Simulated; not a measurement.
# LiBeF3: what a guessed cell relaxes into

The task: take a trial cell of LiBeF3 to zero force and stress.

Computed with an electronic-structure code (DFT PBE, scalar-relativistic, plane waves, PAW, unless a step's input says otherwise).

### Step 1. The structure to begin with

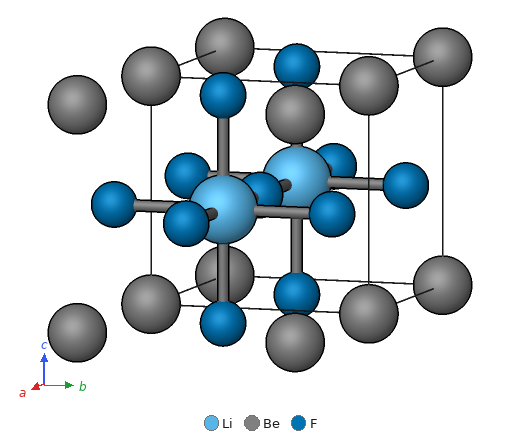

The starting structure, seen slightly off an axis (lithium blue, beryllium grey, fluorine blue). 2×1×1 cells are drawn. Atoms on the faces are drawn again on the opposite ones.

Coordinates:

```cif
data_structure
_symmetry_space_group_name_H-M 'P 1'
_symmetry_Int_Tables_number 1
_cell_length_a 3.6113
_cell_length_b 3.6113
_cell_length_c 3.6113
_cell_angle_alpha 90.000
_cell_angle_beta 90.000
_cell_angle_gamma 90.000
_cell_volume 47.10
loop_
_atom_site_label
_atom_site_type_symbol
_atom_site_fract_x
_atom_site_fract_y
_atom_site_fract_z
_atom_site_occupancy
Li1 Li 0.50000 0.50000 0.50000 1
Be1 Be 0.00000 0.00000 0.00000 1
F1 F 0.00000 0.50000 0.50000 1
F2 F 0.50000 0.00000 0.50000 1
F3 F 0.50000 0.50000 0.00000 1
```

The cell is invented: species swapped into a database cell of CdNi3N (Pm-3m, No. 221), with Be on the Cd sites, F on the Ni sites and Li on the N sites. The dimensions are guesses.

### Step 2. The guess as it stands, on a coarse mesh

Contents of input.yaml:

```yaml
crystal:
  lattice:
    - [3.61126114, 0.0, 0.0]
    - [0.0, 3.61126114, 0.0]
    - [0.0, 0.0, 3.61126114]
  atoms:
    - { symbol: Li, position: [0.5, 0.5, 0.5] }
    - { symbol: Be, position: [0.0, 0.0, 0.0] }
    - { symbol: F, position: [0.0, 0.5, 0.5] }
    - { symbol: F, position: [0.5, 0.0, 0.5] }
    - { symbol: F, position: [0.5, 0.5, 0.0] }
basis:
  ecutwfc: 420
kpoints:
  mp_grid: { grid: [6, 6, 6] }
hamiltonian:
  xc: pbe
scf:
  occupations: { method: gaussian, width: 0.1 }
  lower_state_search: "off"
output:
  forces: true
  stress: true
  eigenvalues: true
```

Started as:

```bash
> dft run input.yaml --threads 1 --pin off --max-ram 2048MiB --backend cpu --events-out ev --progress --plain --runs-dir out
```

Standard output:

```text
[... 35 lines left out ...]
SCF 1 converged in 6 iterations: F = -2722.961420 eV  dr2 = 3.40e-9
SCF converged after 6 iterations
Free energy (F): -2722.961420 eV
Harris-Foulkes:  -2722.961420 eV  (|F-HF|=2.07e-9)
Internal energy: -2722.961420 eV  (E = F + TS)
E sigma→0 (E₀):  -2722.961420 eV
Fermi energy:    2.583325 eV
--- Per-component energies (eV) ---
  E_band       = -181.601956
  E_kinetic    = 655.686698
  E_local      = -1987.699453  (includes V_loc(G=0)·N_el)
  E_nonlocal   = 190.101405
  E_hartree    = 755.186962
  E_xc         = -267.824088
  E_vxc        = -338.929122  (∫ρ·V_xc dr)
  E_paw        = -681.050406  (= ΣΔE_a)
  E_vpaw       = -211.140213  (= ΣTr[D̂ρ^β])
  E_aug_tail   = 0.006254  (compensation charges beyond the density's cutoff)
  E_ewald      = -1387.368791
  E_smearing   = -0.000000  (= −TS)
  E_closure    = -0.000000  (closes the sum)
  Σ components = -2722.961420   (vs F -2722.961420, Δ=0.00e0)
--- Forces (eV/Å), atoms counted from 1 ---
  atom   1  Li     0.00000000     0.00000000     0.00000000
  atom   2  Be    -0.00000000     0.00000000     0.00000000
  atom   3  F      0.00000000     0.00000000    -0.00000000
  atom   4  F      0.00000000    -0.00000000    -0.00000000
  atom   5  F      0.00000000    -0.00000000     0.00000000
  max |Σ_I F_I| component: 8.51e-29 eV/Å
--- Stress (GPa, compression-positive) ---
       -4.778921      -0.000000       0.000000
        0.000000      -4.778921      -0.000000
        0.000000      -0.000000      -4.778921
  P = ⅓ Tr σ = -4.7789 GPa (-47.789 kbar)
--- Band table (eV; the first three rows and the last of 20) ---
  k-point 0: bands = ["-37.9685", "-18.9153", "-17.6893", "-17.6893", "-1.6137", "-1.6137", "-1.6137", "0.9658", "0.9658", "0.9658", "1.5490", "1.5490", "1.5490", "3.2802", "10.3598", "10.3598", "10.3598"]
  k-point 1: bands = ["-37.9669", "-18.8513", "-17.7856", "-17.6837", "-1.5286", "-1.4760", "-1.4760", "0.8691", "0.8751", "0.8751", "1.1152", "1.4855", "1.4855", "3.9736", "9.6163", "10.1734", "10.1734"]
  k-point 2: bands = ["-37.9636", "-18.6738", "-18.0266", "-17.6724", "-1.3887", "-1.1202", "-1.1202", "0.5380", "0.5380", "0.6419", "0.6843", "1.4337", "1.4337", "5.2244", "8.2280", "9.8283", "9.8283"]
  k-point 19: bands = ["-37.9494", "-18.1495", "-18.1495", "-18.1495", "-1.7876", "-1.7876", "-1.7876", "-1.3988", "1.6740", "1.6740", "1.8731", "1.8731", "1.8731", "4.8608", "9.7537", "9.7537", "9.7537"]
```

It took 1.1 s on 1 thread of Arm Neoverse V2, shared host; peak memory 0.28 GiB.

The probe gives pressure -4.8 GPa, largest force 0.00 eV/Å, gap on this mesh 1.41 eV. A cheap, loose relaxation comes first.

### Step 3. Rough relaxation on the coarse mesh

input.yaml, as its differences from that of step 2:

```diff
@@ -24 +24,6 @@
   eigenvalues: true
+relax:
+  adjacent_minimum: "off"
+  f_tol: 0.04
+  max_steps: 70
+  cell: { stress_tol: 0.4 }
```

Started as:

```bash
> dft run input.yaml --threads 1 --pin off --max-ram 2048MiB --backend cpu --events-out ev --progress --plain --runs-dir out
```

Standard output:

```text
Warning: RAYON_NUM_THREADS=1 ignored (pool sized by the plan → 1); use --threads N
Engine: dft, aarch64-unknown-linux-gnu
Pseudopotentials: kind: paw
Pseudopotential: Li, paw, valence charge 3, recommended cutoff 420 eV (normal), Li.paw
Pseudopotential: Be, paw, valence charge 2, recommended cutoff 420 eV (normal), Be.paw
Pseudopotential: F, paw, valence charge 7, recommended cutoff 420 eV (normal), F.paw
Functional definition: PBE
  parameter kappa = 0.804
  parameter beta = 0.06672455060314922
  exchange = pbe_x(kappa = kappa, mu = beta*pi^2/3)
  correlation = pbe_c(beta = beta)
Crystal: 5 atoms, lattice volume = 47.095 Å³
Basis set: ecut = 420 eV, 925 PW (Γ), exchange–correlation on 50×50×50 points (8 copies of the dense FFT grid, shifted against one another)
Bands: 18, of which v1, the nominal top of the filled ones, is band 13 counted from 1 (12 counted from 0)
Symmetry: 48 space group operations
Space group: Pm-3m (ITA 221), of the structure as read, at distance tolerance 3.6e-5 Å
k-points: 20 of 216
Non-local potential: Li, projectors of the file, l = 0: 3, l = 1: 2, l = 2: 1
Non-local potential: Be, projectors of the file, l = 0: 2, l = 1: 2, l = 2: 1
Non-local potential: F, projectors of the file, l = 0: 2, l = 1: 2, l = 2: 1
PAW form: soft (Blöchl's): semilocal exchange-correlation on the pseudo side does not see the compensation charge
PAW one-centre angular grid: Li, 110 points (default); XC on 64 Gauss nodes
PAW one-centre angular grid: Be, 110 points (default); XC on 64 Gauss nodes
PAW one-centre angular grid: F, 110 points (default); XC on 64 Gauss nodes
Initial density: superposition of atomic densities (neutral atoms: chi_scale 0, normalization atom), corrected by the library's trained network
Initial wavefunctions: pseudopotential atomic-orbital guess
Functional: x = pbe(κ = 0.804, μ = 0.2195149727645171), c = pbe(β = 0.06672455060314922)
SCF iter   1: F=—  HF=-2722.965536 eV  |F-HF|=—  |Δ(HF+E_count)|=         —  Δρ=4.02e-3  dr2=7.97e-3  ethr=1.77e-3  ⟨swp⟩=5.5  Hψ=1831  notcnv=0
preconditioner: auto → Resta (q_TF=auto, 2.471 Å⁻¹)  ε∞=4.3  [insulator: Δε(μ)=1.464 eV  Ē_g=14.633 eV  σ=0.100 eV  W_gap=1.00  n_scr=18 (ndim 8)  ℏωp=26.5 eV  f_vac=0.001  D(μ)=0.00/eV (n_scr^D=0)  ε∞_Penn≈4.3]
SCF iter   2: F=—  HF=-2722.962697 eV  |F-HF|=—  |Δ(HF+E_count)|=   2.84e-3  Δρ=1.68e-3  dr2=1.60e-3  ethr=3.07e-5  ⟨swp⟩=1.0  Hψ=520  notcnv=0
SCF iter   3: F=—  HF=-2722.962501 eV  |F-HF|=—  |Δ(HF+E_count)|=   1.96e-4  Δρ=6.88e-4  dr2=2.94e-4  ethr=6.15e-6  ⟨swp⟩=1.4  Hψ=391  notcnv=0
SCF iter   4: F=—  HF=-2722.962546 eV  |F-HF|=—  |Δ(HF+E_count)|=   4.59e-5  Δρ=1.18e-4  dr2=4.26e-6  ethr=1.13e-6  ⟨swp⟩=2.2  Hψ=526  notcnv=0
SCF iter   5: F=—  HF=-2722.961420 eV  |F-HF|=—  |Δ(HF+E_count)|=   1.13e-3  Δρ=2.08e-5  dr2=1.44e-7  ethr=1.64e-8  ⟨swp⟩=2.0  Hψ=591  notcnv=0
SCF iter   6: F=-2722.961420 eV  HF=-2722.961420 eV  |F-HF|=2.07e-9  |Δ(HF+E_count)|=   1.28e-7  Δρ=4.10e-6  dr2=3.40e-9  ethr=3.85e-10  ⟨swp⟩=6.5  Hψ=1323  notcnv=0
SCF 1 converged in 6 iterations: F = -2722.961420 eV  dr2 = 3.40e-9
relax step   1: F+E_penalty+E_count = -2722.96141967 eV  Δ(F+E_penalty+E_count) = +0.000e0 eV  max|allowed force component| = 1.870e-29 eV/Å  Δτ_max = 0.0000 Å  P = -4.779 GPa  Ω = 47.095 Å³  (6 SCF iters, dr2 threshold 1.00e-7 eV, accepted)
Crystal: 5 atoms, lattice volume = 45.839 Å³
Basis set: ecut = 420 eV, 895 PW (Γ), exchange–correlation on 50×50×50 points (8 copies of the dense FFT grid, shifted against one another)
Initial density: handed on by an earlier stage of this run
Initial wavefunctions: those handed on with the density
iter 1 solved again at ethr=1.44e-5 eV; its pass at ethr=3.10e-3 eV (dr2=3.75e-3 eV) is discarded
SCF iter   1: F=—  HF=-2722.998762 eV  |F-HF|=—  |Δ(HF+E_count)|=         —  Δρ=3.29e-3  dr2=4.09e-3  ethr=1.44e-5  ⟨swp⟩=1.0  Hψ=1914  notcnv=0
preconditioner: auto → none  [insulator: Δε(μ)=1.543 eV  Ē_g=14.841 eV  σ=0.100 eV  W_gap=1.00  n_scr=6 (ndim 8)  ℏωp=26.9 eV  f_vac=0.000  D(μ)=0.00/eV (n_scr^D=0)  ε∞_Penn≈4.3]
SCF iter   2: F=—  HF=-2722.997612 eV  |F-HF|=—  |Δ(HF+E_count)|=   1.15e-3  Δρ=8.04e-4  dr2=3.47e-4  ethr=1.44e-5  ⟨swp⟩=2.1  Hψ=601  notcnv=0
SCF iter   3: F=—  HF=-2722.996404 eV  |F-HF|=—  |Δ(HF+E_count)|=   1.21e-3  Δρ=2.13e-4  dr2=1.72e-5  ethr=1.33e-6  ⟨swp⟩=3.0  Hψ=620  notcnv=0
iter 4 did not close the SCF: its close was put off for the readings that it lacked (scf_convergence_deferred on its scf_iter line)
SCF iter   4: F=-2722.996405 eV  HF=-2722.996405 eV  |F-HF|=1.81e-7  |Δ(HF+E_count)|=   8.32e-7  Δρ=3.93e-5  dr2=3.90e-7  ethr=6.60e-8  ⟨swp⟩=2.2  Hψ=606  notcnv=0
iter 5 did not close the SCF: its close was put off for the readings that it lacked (scf_convergence_deferred on its scf_iter line)
SCF iter   5: F=-2722.996405 eV  HF=-2722.996405 eV  |F-HF|=6.19e-10  |Δ(HF+E_count)|=   2.42e-7  Δρ=2.31e-6  dr2=2.87e-9  ethr=1.50e-9  ⟨swp⟩=2.8  Hψ=642  notcnv=0
SCF iter   6: F=-2722.996405 eV  HF=-2722.996405 eV  |F-HF|=1.73e-11  |Δ(HF+E_count)|=  4.37e-10  Δρ=2.55e-7  dr2=9.59e-12  ethr=1.10e-11  ⟨swp⟩=1.1  Hψ=1068  notcnv=0
SCF 2 converged in 6 iterations: F = -2722.996405 eV  dr2 = 9.59e-12
relax step   2: F+E_penalty+E_count = -2722.99640525 eV  Δ(F+E_penalty+E_count) = -3.499e-2 eV  max|allowed force component| = 1.225e-29 eV/Å  Δτ_max = 0.0000 Å  P = -2.486 GPa  Ω = 45.839 Å³  energy of the carried Pulay correction = +6.335e-3 eV  (6 SCF iters, dr2 threshold 5.00e-7 eV, accepted)
Crystal: 5 atoms, lattice volume = 44.550 Å³
iter 1 solved again at ethr=1.63e-5 eV; its pass at ethr=3.10e-3 eV (dr2=4.25e-3 eV) is discarded
SCF iter   1: F=—  HF=-2723.015158 eV  |F-HF|=—  |Δ(HF+E_count)|=         —  Δρ=3.58e-3  dr2=4.62e-3  ethr=1.63e-5  ⟨swp⟩=1.0  Hψ=1915  notcnv=0
preconditioner: auto → none  [insulator: Δε(μ)=1.640 eV  Ē_g=15.072 eV  σ=0.100 eV  W_gap=1.00  n_scr=6 (ndim 8)  ℏωp=27.3 eV  f_vac=0.000  D(μ)=0.00/eV (n_scr^D=0)  ε∞_Penn≈4.3]
SCF iter   2: F=—  HF=-2723.013853 eV  |F-HF|=—  |Δ(HF+E_count)|=   1.31e-3  Δρ=8.57e-4  dr2=3.76e-4  ethr=1.63e-5  ⟨swp⟩=2.2  Hψ=604  notcnv=0
SCF iter   3: F=—  HF=-2723.012675 eV  |F-HF|=—  |Δ(HF+E_count)|=   1.18e-3  Δρ=2.27e-4  dr2=1.90e-5  ethr=1.45e-6  ⟨swp⟩=2.8  Hψ=620  notcnv=0
iter 4 did not close the SCF: its close was put off for the readings that it lacked (scf_convergence_deferred on its scf_iter line)
SCF iter   4: F=-2723.012676 eV  HF=-2723.012676 eV  |F-HF|=1.98e-7  |Δ(HF+E_count)|=   9.72e-7  Δρ=4.08e-5  dr2=4.04e-7  ethr=7.29e-8  ⟨swp⟩=2.4  Hψ=608  notcnv=0
iter 5 did not close the SCF: its close was put off for the readings that it lacked (scf_convergence_deferred on its scf_iter line)
SCF iter   5: F=-2723.012676 eV  HF=-2723.012676 eV  |F-HF|=6.87e-10  |Δ(HF+E_count)|=   2.59e-7  Δρ=2.48e-6  dr2=3.22e-9  ethr=1.56e-9  ⟨swp⟩=2.5  Hψ=597  notcnv=0
SCF iter   6: F=-2723.012676 eV  HF=-2723.012676 eV  |F-HF|=1.59e-11  |Δ(HF+E_count)|=  5.24e-10  Δρ=2.64e-7  dr2=1.02e-11  ethr=1.24e-11  ⟨swp⟩=1.1  Hψ=1106  notcnv=0
SCF 3 converged in 6 iterations: F = -2723.012676 eV  dr2 = 1.02e-11
relax step   3: F+E_penalty+E_count = -2723.01267590 eV  Δ(F+E_penalty+E_count) = -1.627e-2 eV  max|allowed force component| = 1.910e-30 eV/Å  Δτ_max = 0.0000 Å  P = +0.155 GPa  Ω = 44.550 Å³  energy of the carried Pulay correction = +1.301e-2 eV  (6 SCF iters, dr2 threshold 5.00e-7 eV, accepted)
Basis set: ecut = 420 eV, 895 PW (Γ), exchange–correlation on 48×48×48 points (8 copies of the dense FFT grid, shifted against one another)
Initial wavefunctions: pseudopotential atomic-orbital guess (no wavefunctions were taken with the density)
iter 1 solved again at ethr=5.73e-7 eV; its pass at ethr=3.10e-3 eV (dr2=1.49e-4 eV) is discarded
SCF iter   1: F=—  HF=-2723.002380 eV  |F-HF|=—  |Δ(HF+E_count)|=         —  Δρ=5.75e-4  dr2=2.16e-5  ethr=5.73e-7  ⟨swp⟩=2.0  Hψ=2444  notcnv=0
preconditioner: auto → none  [insulator: Δε(μ)=1.588 eV  Ē_g=15.024 eV  σ=0.100 eV  W_gap=1.00  n_scr=6 (ndim 8)  ℏωp=27.3 eV  f_vac=0.001  D(μ)=0.00/eV (n_scr^D=0)  ε∞_Penn≈4.3]
SCF iter   2: F=—  HF=-2723.003656 eV  |F-HF|=—  |Δ(HF+E_count)|=   1.28e-3  Δρ=2.34e-4  dr2=3.50e-6  ethr=8.30e-8  ⟨swp⟩=2.0  Hψ=620  notcnv=0
SCF iter   3: F=—  HF=-2723.003663 eV  |F-HF|=—  |Δ(HF+E_count)|=   6.19e-6  Δρ=6.05e-5  dr2=1.81e-7  ethr=1.35e-8  ⟨swp⟩=2.0  Hψ=567  notcnv=0
SCF iter   4: F=—  HF=-2723.003663 eV  |F-HF|=—  |Δ(HF+E_count)|=   2.64e-8  Δρ=2.94e-6  dr2=1.68e-9  ethr=6.97e-10  ⟨swp⟩=2.0  Hψ=600  notcnv=0
iter 5 did not close the SCF: its close was put off for the readings that it lacked (scf_convergence_deferred on its scf_iter line)
SCF iter   5: F=-2723.003663 eV  HF=-2723.003663 eV  |F-HF|=1.82e-11  |Δ(HF+E_count)|=   2.16e-9  Δρ=3.64e-7  dr2=2.87e-11  ethr=6.44e-12  ⟨swp⟩=2.0  Hψ=604  notcnv=0
SCF iter   6: F=-2723.003663 eV  HF=-2723.003663 eV  |F-HF|=9.09e-13  |Δ(HF+E_count)|=  9.55e-12  Δρ=8.10e-8  dr2=1.13e-12  ethr=1.00e-12  ⟨swp⟩=2.0  Hψ=908  notcnv=0
SCF 4 converged in 6 iterations: F = -2723.003663 eV  dr2 = 1.13e-12
relax step   4: F+E_penalty+E_count = -2723.00366259 eV  Δ(F+E_penalty+E_count) = +9.013e-3 eV  max|allowed force component| = 9.818e-30 eV/Å  Δτ_max = 0.0000 Å  P = -0.313 GPa  Ω = 44.550 Å³  stress off target by 3.13e-1 GPa  SCF on the basis re-selected at this cell (its energy is not comparable with the rows above)  (6 SCF iters)
basis re-selected at this cell: Δ(F+E_penalty+E_count) = +9.013e-3 eV, ΔP = -0.468 GPa vs the last step (what re-selecting the basis moved, of the pressure what is left beyond the Pulay correction that the steps carried, after the strain that the cell walked since its last selection, with what the two solves' SCF thresholds leave and, on support functions, any second-order correction that the steps lacked; it is no measure of the basis error at this ecutwfc). The dense FFT grid was sized anew with the basis: this SCF ran on 24×24×24 points, the steps before it on 25×25×25, so part of this shift can come from that change (see relax.cell in the input reference). This SCF's stress stands 3.13e-1 GPa from its target on what of the cell is left free (relax.cell.stress_tol is 4.00e-1 GPa) and its largest allowed force component is 9.82e-30 eV/Å (relax.f_tol is 4.00e-2 eV/Å): within both
SCF converged after 6 iterations
Free energy (F): -2723.003663 eV
Harris-Foulkes:  -2723.003663 eV  (|F-HF|=9.09e-13)
Internal energy: -2723.003663 eV  (E = F + TS)
E sigma→0 (E₀):  -2723.003663 eV
Fermi energy:    3.202575 eV
--- Per-component energies (eV) ---
  E_band       = -170.974679
  E_kinetic    = 658.173116
  E_local      = -1948.607290  (includes V_loc(G=0)·N_el)
  E_nonlocal   = 190.395908
  E_hartree    = 740.220468
  E_xc         = -268.493316
  E_vxc        = -339.860651  (∫ρ·V_xc dr)
  E_paw        = -681.398463  (= ΣΔE_a)
  E_vpaw       = -211.523000  (= ΣTr[D̂ρ^β])
  E_aug_tail   = 0.006315  (compensation charges beyond the density's cutoff)
  E_ewald      = -1413.300400
  E_smearing   = -0.000000  (= −TS)
  E_closure    = -0.000000  (closes the sum)
  Σ components = -2723.003663   (vs F -2723.003663, Δ=0.00e0)
--- Forces (eV/Å), atoms counted from 1 ---
  atom   1  Li     0.00000000    -0.00000000    -0.00000000
  atom   2  Be     0.00000000    -0.00000000    -0.00000000
  atom   3  F      0.00000000     0.00000000    -0.00000000
  atom   4  F     -0.00000000     0.00000000     0.00000000
  atom   5  F      0.00000000    -0.00000000     0.00000000
  max |Σ_I F_I| component: 8.76e-30 eV/Å
--- Stress (GPa, compression-positive) ---
       -0.312979      -0.000000      -0.000000
       -0.000000      -0.312979       0.000000
       -0.000000       0.000000      -0.312979
  P = ⅓ Tr σ = -0.3130 GPa (-3.130 kbar)
--- Band table (eV; the first three rows and the last of 20) ---
  k-point 0: bands = ["-37.3989", "-18.6180", "-17.2420", "-17.2420", "-1.3654", "-1.3654", "-1.3654", "1.4175", "1.4175", "1.4175", "2.0508", "2.0508", "2.0508", "3.9912", "11.2456", "11.2456", "11.2456", "16.2018"]
  k-point 1: bands = ["-37.3968", "-18.5475", "-17.3532", "-17.2353", "-1.2580", "-1.2182", "-1.2182", "1.3111", "1.3182", "1.3182", "1.6068", "1.9815", "1.9815", "4.6976", "10.4597", "11.0379", "11.0379", "16.6490"]
  k-point 2: bands = ["-37.3925", "-18.3504", "-17.6300", "-17.2218", "-1.0752", "-0.8371", "-0.8371", "0.9503", "0.9503", "1.1066", "1.1069", "1.9249", "1.9249", "5.9923", "9.0191", "10.6570", "10.6570", "17.6397"]
  k-point 19: bands = ["-37.3738", "-17.7663", "-17.7663", "-17.7663", "-1.5556", "-1.5556", "-1.5556", "-1.0665", "2.1877", "2.1877", "2.4026", "2.4026", "2.4026", "5.5848", "10.6218", "10.6218", "10.6218", "17.2041"]
--- Relaxed structure (3 steps of the walk, 3 accepted, 1 SCFs on fresh bases) ---
  F+E_penalty+E_count = -2723.00366259 eV   max|allowed force component| = 9.818e-30 eV/Å   (the final SCF, on the basis selected at the relaxed cell)
  cell:  # Å, volume = 44.5501 Å³
    - [3.545000765487486, -2.0864241064195054e-34, 2.5679065925163143e-34]
    - [-2.0864241064195054e-34, 3.545000765487486, 0.0]
    - [1.283953296258157e-34, 0.0, 3.545000765487486]
  atoms:
    - { symbol: Li, position: [0.5, 0.5, 0.5] }
    - { symbol: Be, position: [9.999605418165236e-37, -9.860722008191657e-37, -8.74965473984845e-37] }
    - { symbol: F, position: [-3.999842166818437e-36, 0.5, 0.5] }
    - { symbol: F, position: [0.5, 4.0276188479902656e-37, 0.5] }
    - { symbol: F, position: [0.5, 0.5, -1.111067268429476e-37] }
```

Run time: 4.7 s. Hardware: 1 thread of Arm Neoverse V2, shared host; peak memory 0.29 GiB.

Step by step:

```
step  energy from step 1 (eV/cell)  largest force component (eV/Å)  pressure (GPa)  volume (Å³)
   1                        0.0000                          0.0000           -4.78        47.10
   2                       -0.0350                          0.0000           -2.49        45.84
   3                       -0.0513                          0.0000            0.16        44.55
   4                       -0.0422                          0.0000           -0.31        44.55
```

Step 1 is the start. Step 4 repeats the geometry before it on a plane-wave basis chosen anew for that cell, so its energy need not be comparable with the rows above.

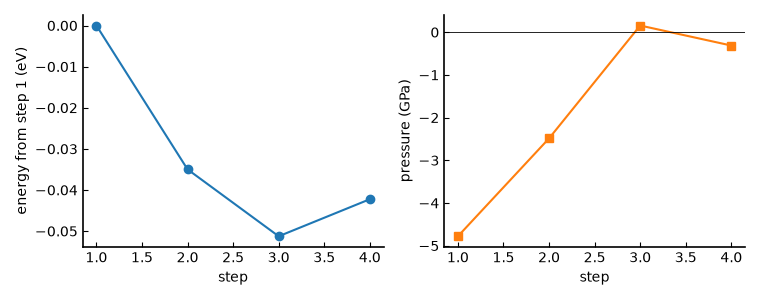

Energy and pressure along the relaxation.

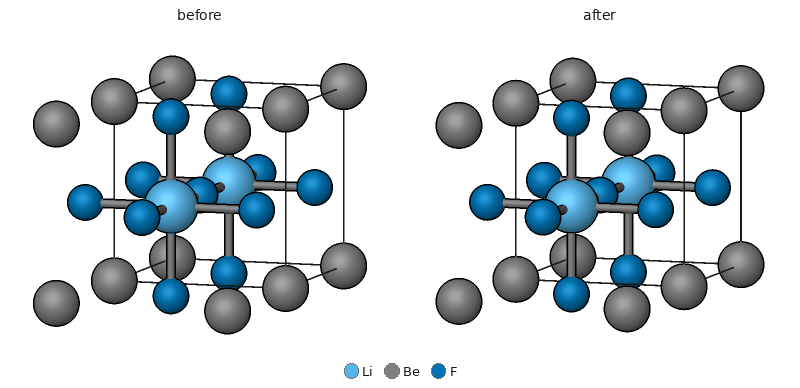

The structure before (left) and after (right) the relaxation, drawn at the same scale. The change is too small to see at this scale.

|  | before | after | change |
| --- | --- | --- | --- |
| a (Å) | 3.611 | 3.545 | -1.8 % |
| b (Å) | 3.611 | 3.545 | -1.8 % |
| c (Å) | 3.611 | 3.545 | -1.8 % |
| volume (Å³/atom) | 9.42 | 8.91 | -5.4 % |
| shortest distance (Å) | 1.806 | 1.773 | -1.8 % |
| space group (0.01 Å) | Pm-3m | Pm-3m | same |

The run keeps the 48 symmetry operations of the start, so it could not have lowered the symmetry.

(Continued in part 2 of 2.)
